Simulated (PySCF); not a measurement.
# Run report: AlAsH6, geometry relaxation

The run: geometry relaxation of AlAsH6. Method and program: PBE0-D3(BJ)/def2-SVP geometry optimisation, gas phase (PySCF 2.14.0).

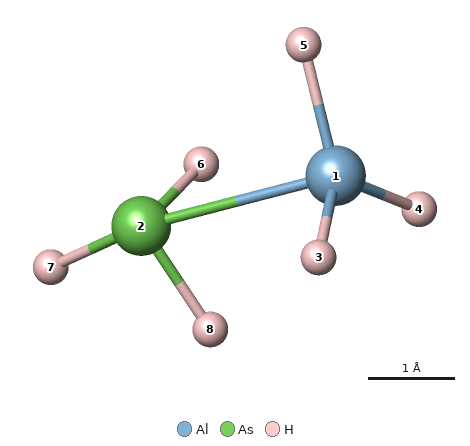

The starting structure (ball-and-stick view, seen at a tilt; atoms are numbered from 1 in the order of the input). Sticks mark near contacts. Bond lengths as drawn: Al–As 2.59 Å, Al–H 1.55 to 1.59 Å and As–H 1.49 to 1.52 Å.

Results in brief:

| quantity | value |
| --- | --- |
| outcome | converged |
| total energy | −2481.127082 hartree |
| dipole moment | 4.07 D |
| point group | C3v |
| hardware | 1 CPU thread, shared host |
| wall time | 27 s |
| peak memory | 0.34 GiB |

Input file:
```
{"job": {"xc": "PBE0", "basis": "def2-SVP", "d3": "d3bj", "grid": 1, "shake": 0.01, "kind": "geom"}, "charge": 0, "multiplicity": 1}
Al    -1.354850    -0.070950     0.055010
As     1.127870     0.399050    -0.505670
H     -1.689520    -0.670330    -1.366960
H     -1.214770    -1.010250     1.275810
H     -1.680600     1.462130     0.316130
H      1.096490     0.564570     0.982610
H      2.651720     0.384100    -0.477160
H      1.118800    -1.077470    -0.332220
```

The first line tells a small driver script what to run in PySCF; the rest is the geometry in Å.

Run as:
```bash
OMP_NUM_THREADS=1 python <driver script> task.json out
```

Log:
```
step   0  E = -2481.09288147  max force = 0.027398
step   1  E = -2481.10167938  max force = 0.017549
step   2  E = -2481.10773118  max force = 0.014966
step   3  E = -2481.11682774  max force = 0.015437
step   4  E = -2481.11955244  max force = 0.013531
step   5  E = -2481.12102362  max force = 0.011435
step   6  E = -2481.12253717  max force = 0.007686
step   7  E = -2481.12439780  max force = 0.005209
step   8  E = -2481.12591113  max force = 0.010889
step   9  E = -2481.12681666  max force = 0.001173
step  10  E = -2481.12692043  max force = 0.000914
step  11  E = -2481.12699553  max force = 0.000991
step  12  E = -2481.12704811  max force = 0.000745
step  13  E = -2481.12707725  max force = 0.000343
step  14  E = -2481.12708189  max force = 0.000183
optimisation converged
```

Trajectory as extended XYZ (Å, eV, eV/Å), 15 frames, from step=0 to step=14:
```
8
Properties=species:S:1:pos:R:3:forces:R:3 step=0 energy=-67513.97615
Al   -1.3549   -0.0709    0.0550   -1.4089   0.4798  -0.3860
As    1.1279    0.3991   -0.5057    1.2140   0.4939  -0.3427
H    -1.6895   -0.6703   -1.3670   -0.0317  -0.1526  -0.1896
H    -1.2148   -1.0103    1.2758    0.2343  -0.4310   0.5044
H    -1.6806    1.4621    0.3161   -0.0221   0.1016   0.0580
H     1.0965    0.5646    0.9826    0.0834   0.1545   0.5803
H     2.6517    0.3841   -0.4772   -0.1353   0.2026  -0.2388
H     1.1188   -1.0775   -0.3322    0.0663  -0.8488   0.0145
8
Properties=species:S:1:pos:R:3:forces:R:3 step=1 energy=-67514.21555
Al   -1.4478   -0.0514    0.0328   -0.9024   0.2716  -0.2389
As    1.1561    0.3712   -0.4649    0.7509  -0.3682   0.4697
H    -1.7730   -0.6626   -1.3972   -0.0082  -0.0840  -0.0573
H    -1.2522   -1.0126    1.2745    0.1952  -0.1014   0.0897
H    -1.7721    1.4841    0.3027   -0.0107   0.0389   0.0401
H     1.2320    0.5596    1.0434    0.0217   0.0398   0.0630
H     2.6712    0.4330   -0.5387   -0.0653   0.2743  -0.3479
H     1.2410   -1.1404   -0.3050    0.0188  -0.0710  -0.0184
8
Properties=species:S:1:pos:R:3:forces:R:3 step=2 energy=-67514.38023
Al   -1.5416   -0.0340    0.0148   -0.4757   0.2429  -0.2767
As    1.1733    0.3289   -0.4093    0.5647  -0.6147   0.7696
H    -1.8454   -0.6577   -1.4215   -0.0095  -0.0221   0.0190
H    -1.3200   -1.0076    1.2561    0.1826  -0.0049  -0.0031
H    -1.8490    1.5080    0.2887   -0.0157  -0.0239   0.0188
H     1.3845    0.5294    1.0889   -0.0898   0.0456  -0.0424
H     2.6665    0.4890   -0.6128   -0.0698   0.3423  -0.4354
H     1.3868   -1.1753   -0.2574   -0.0869   0.0347  -0.0497
8
Properties=species:S:1:pos:R:3:forces:R:3 step=3 energy=-67514.62776
Al   -1.6820    0.0062   -0.0329    0.2453   0.1094  -0.1812
As    1.1843    0.2118   -0.2594    0.4299  -0.6437   0.7938
H    -1.9543   -0.6300   -1.4751   -0.0351   0.0283   0.0797
H    -1.3754   -0.9713    1.2028    0.0328   0.0632  -0.0701
H    -1.9672    1.5526    0.2468   -0.0436  -0.0604  -0.0003
H     1.6482    0.4409    1.1765   -0.2418   0.1654  -0.0677
H     2.5538    0.6091   -0.7688   -0.1471   0.3016  -0.3792
H     1.6476   -1.2384   -0.1423   -0.2404   0.0362  -0.1751
8
Properties=species:S:1:pos:R:3:forces:R:3 step=4 energy=-67514.70190
Al   -1.7549    0.0517   -0.0856    0.6958  -0.1866   0.1160
As    1.2200    0.0721   -0.0770   -0.0655  -0.2396   0.2887
H    -2.0210   -0.6037   -1.5219   -0.0071   0.0764   0.0744
H    -1.3640   -0.9299    1.1356   -0.2736   0.0860  -0.0593
H    -2.0481    1.5952    0.2008   -0.0104  -0.0592  -0.0193
H     1.8678    0.3775    1.2673   -0.1936   0.2528  -0.1115
H     2.2947    0.7277   -0.9203    0.0488   0.0139  -0.0170
H     1.8606   -1.3098   -0.0515   -0.1943   0.0563  -0.2720
8
Properties=species:S:1:pos:R:3:forces:R:3 step=5 energy=-67514.74194
Al   -1.6876    0.0287   -0.0604    0.5738   0.0084  -0.0677
As    1.2463    0.1207   -0.1393   -0.5880  -0.1072   0.1215
H    -1.9677   -0.6169   -1.4942   -0.0280   0.0247   0.0349
H    -1.3556   -0.9515    1.1697   -0.0755   0.0463  -0.0302
H    -1.9960    1.5675    0.2248   -0.0313  -0.0253   0.0030
H     1.6946    0.4645    1.2704    0.1027  -0.0660  -0.1454
H     2.4352    0.7010   -0.8849   -0.0674  -0.0426   0.0545
H     1.6859   -1.3332   -0.1385    0.1138   0.1616   0.0293
8
Properties=species:S:1:pos:R:3:forces:R:3 step=6 energy=-67514.78312
Al   -1.6657    0.0225   -0.0559    0.3952   0.0505  -0.0718
As    1.2031    0.1159   -0.1374   -0.2189  -0.1498   0.1719
H    -1.9477   -0.6121   -1.4904   -0.0032  -0.0035  -0.0171
H    -1.4216   -0.9587    1.1852   -0.0063  -0.0030   0.0143
H    -1.9751    1.5606    0.2231   -0.0022   0.0145   0.0033
H     1.7336    0.4558    1.2376   -0.0276   0.0215   0.0434
H     2.3899    0.6956   -0.8766   -0.1073   0.1165  -0.1381
H     1.7387   -1.2987   -0.1380   -0.0297  -0.0467  -0.0060
8
Properties=species:S:1:pos:R:3:forces:R:3 step=7 energy=-67514.83375
Al   -1.6262    0.0217   -0.0597    0.2678   0.0194  -0.0033
As    1.1572    0.0726   -0.0844    0.0145  -0.1113   0.1388
H    -1.8978   -0.6032   -1.5012    0.0306  -0.0064  -0.0277
H    -1.4922   -0.9631    1.1941   -0.0168  -0.0238   0.0240
H    -1.9286    1.5643    0.2107    0.0347   0.0216  -0.0060
H     1.7982    0.4467    1.2317   -0.1153   0.0771   0.1020
H     2.2324    0.7300   -0.9168   -0.0985   0.1472  -0.1803
H     1.8122   -1.2881   -0.1268   -0.1170  -0.1237  -0.0476
8
Properties=species:S:1:pos:R:3:forces:R:3 step=8 energy=-67514.87493
Al   -1.5077    0.0097   -0.0510   -0.3062  -0.0504   0.0939
As    1.0724    0.0053   -0.0048    0.5600   0.0094   0.0202
H    -1.7450   -0.5972   -1.5103    0.0651  -0.0018  -0.0272
H    -1.6043   -0.9737    1.2093   -0.0224  -0.0270   0.0101
H    -1.7771    1.5665    0.1993    0.0790   0.0180  -0.0203
H     1.8298    0.4579    1.2186   -0.1580   0.1200   0.1444
H     1.9209    0.7827   -0.9785   -0.0561   0.1130  -0.1372
H     1.8663   -1.2704   -0.1350   -0.1615  -0.1813  -0.0838
8
Properties=species:S:1:pos:R:3:forces:R:3 step=9 energy=-67514.89957
Al   -1.5130    0.0077   -0.0496   -0.0603   0.0175   0.0097
As    1.1056    0.0294   -0.0325    0.0118  -0.0062   0.0225
H    -1.7497   -0.6014   -1.5086    0.0191  -0.0075  -0.0083
H    -1.5570   -0.9773    1.2140   -0.0096  -0.0221   0.0005
H    -1.7808    1.5640    0.2040    0.0276   0.0082  -0.0113
H     1.7562    0.4831    1.2522    0.0167  -0.0251   0.0074
H     2.0046    0.7864   -0.9793   -0.0184   0.0393  -0.0468
H     1.7892   -1.3112   -0.1527    0.0129  -0.0041   0.0264
8
Properties=species:S:1:pos:R:3:forces:R:3 step=10 energy=-67514.90240
Al   -1.5154    0.0069   -0.0495   -0.0287  -0.0177   0.0470
As    1.1057    0.0222   -0.0180   -0.0001   0.0142  -0.0107
H    -1.7364   -0.6019   -1.5116    0.0206   0.0011  -0.0080
H    -1.5787   -0.9818    1.2118   -0.0278  -0.0051  -0.0099
H    -1.7681    1.5665    0.2002    0.0215   0.0058  -0.0123
H     1.7809    0.4788    1.2529    0.0063   0.0069  -0.0001
H     1.9615    0.7994   -0.9920   -0.0041  -0.0093   0.0054
H     1.8057   -1.3094   -0.1461    0.0123   0.0042  -0.0113
8
Properties=species:S:1:pos:R:3:forces:R:3 step=11 energy=-67514.90444
Al   -1.5124    0.0008   -0.0431   -0.0474  -0.0388   0.0472
As    1.0995    0.0143   -0.0068    0.0510   0.0057  -0.0012
H    -1.7074   -0.6041   -1.5111    0.0109   0.0073  -0.0093
H    -1.6238   -0.9898    1.2132   -0.0243   0.0081  -0.0120
H    -1.7379    1.5661    0.1981    0.0106   0.0061  -0.0102
H     1.7967    0.4810    1.2487   -0.0027   0.0313  -0.0062
H     1.9093    0.8116   -1.0038    0.0052  -0.0171   0.0241
H     1.8311   -1.2990   -0.1478   -0.0032  -0.0027  -0.0323
8
Properties=species:S:1:pos:R:3:forces:R:3 step=12 energy=-67514.90587
Al   -1.5177   -0.0075   -0.0364   -0.0172  -0.0252   0.0298
As    1.1002    0.0120    0.0021    0.0373  -0.0129   0.0137
H    -1.6866   -0.6060   -1.5107    0.0039   0.0063  -0.0067
H    -1.6674   -0.9974    1.2147   -0.0154   0.0086  -0.0069
H    -1.7203    1.5624    0.1966   -0.0031   0.0050  -0.0057
H     1.8184    0.4869    1.2426   -0.0108   0.0367   0.0007
H     1.8797    0.8207   -1.0088    0.0102  -0.0134   0.0135
H     1.8489   -1.2903   -0.1526   -0.0048  -0.0050  -0.0383
8
Properties=species:S:1:pos:R:3:forces:R:3 step=13 energy=-67514.90666
Al   -1.5205   -0.0155   -0.0294    0.0031  -0.0058  -0.0074
As    1.1034    0.0077    0.0067    0.0010  -0.0138   0.0173
H    -1.6697   -0.6075   -1.5090   -0.0050   0.0017  -0.0022
H    -1.7045   -1.0026    1.2171   -0.0020   0.0025   0.0030
H    -1.7070    1.5581    0.1959   -0.0060   0.0011   0.0004
H     1.8231    0.4975    1.2408    0.0044   0.0176  -0.0060
H     1.8612    0.8261   -1.0118    0.0068   0.0011   0.0085
H     1.8691   -1.2830   -0.1629   -0.0022  -0.0044  -0.0137
8
Properties=species:S:1:pos:R:3:forces:R:3 step=14 energy=-67514.90679
Al   -1.5212   -0.0178   -0.0292    0.0023   0.0092  -0.0051
As    1.1048    0.0094    0.0105   -0.0034  -0.0094   0.0079
H    -1.6671   -0.6080   -1.5100    0.0008  -0.0016  -0.0002
H    -1.7101   -1.0039    1.2170    0.0014  -0.0012   0.0027
H    -1.7106    1.5558    0.1950   -0.0057  -0.0005   0.0008
H     1.8330    0.5016    1.2388   -0.0019   0.0029   0.0024
H     1.8608    0.8275   -1.0093    0.0017  -0.0025  -0.0032
H     1.8655   -1.2837   -0.1652    0.0048   0.0033  -0.0053
```

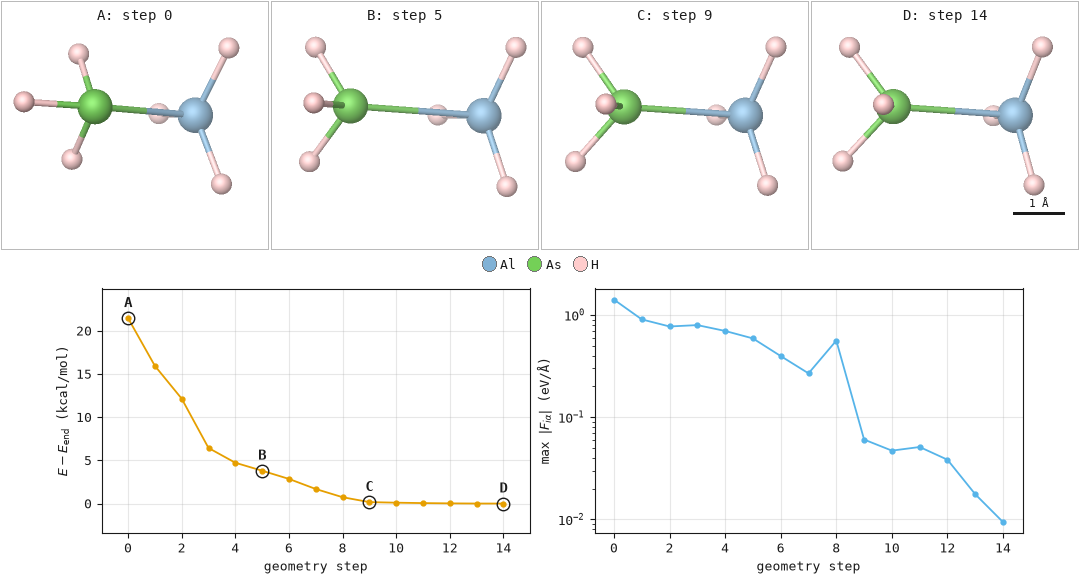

Frames of the relaxation (ball-and-stick view, seen at a tilt) above the curves, on which the letters mark them (steps are counted from 0).

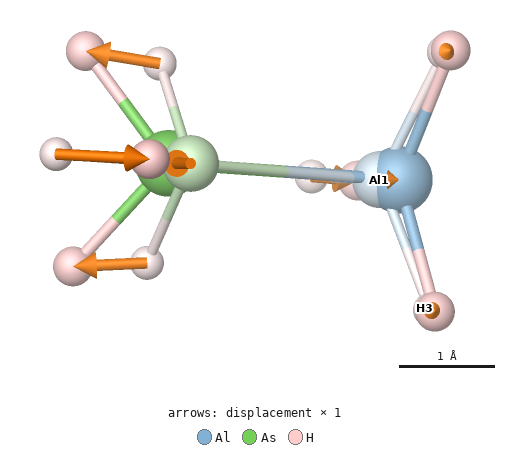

Start (faint) and end (solid) with the displacements as orange arrows, at true length (ball-and-stick view, seen at a tilt). The two geometries are laid on each other by the best rigid fit. After 14 geometry steps the energy has fallen by 21.5 kcal/mol. The largest force component goes from 1.4 to 0.0094 eV/Å. The largest move after the best rigid fit is that of H7, 1.04 Å. Largest moves by element: H 1.04 Å, As 0.65 Å, Al 0.20 Å. Distances before and after: Al1–H4 1.547 → 1.600 Å, Al1–As2 2.588 → 2.626 Å, As2–H8 1.487 → 1.510 Å, Al1–H3 1.579 → 1.601 Å. Among the angles that change: Al1–As2–H7 162.4° → 119.7°, Al1–As2–H6 77.6° → 119.8°, H6–As2–H7 90.2° → 97.5°. (Atoms are counted from 1 in the order of the input.)

Hardware used: one thread of Arm Neoverse V2. The machine was shared with other jobs.
